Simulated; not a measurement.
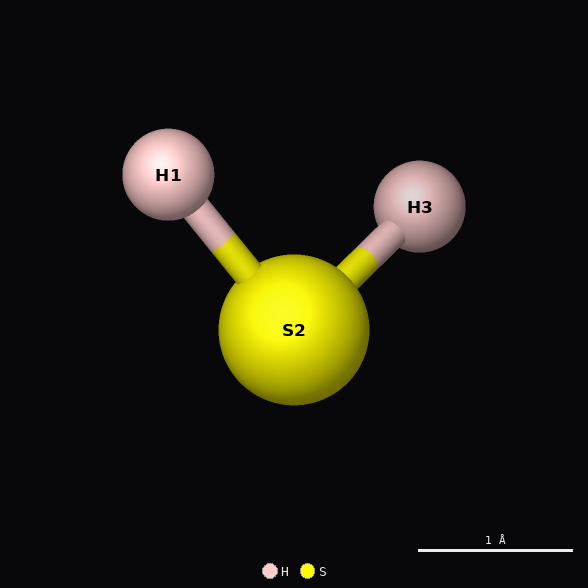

The view is orthographic, and the bar gives the scale. Computed geometry: PBE0-D4/def2-TZVP optimisation.

Give an XYZ file in the frame of the picture: x to the right, y up, z towards the viewer, origin at the mean of the atomic positions.

```xyz
3
H2S
H   -0.82   0.41   0.44
S    0.00  -0.61   0.13
H    0.82   0.20  -0.56
```

Timing: the PBE0-D4/def2-TZVP relaxation behind this (3 atoms in its input) took 1.8 s of wall time on 4 threads of Intel Xeon at 2.5 GHz. The host was shared, so the time is rough. The program was a development build.
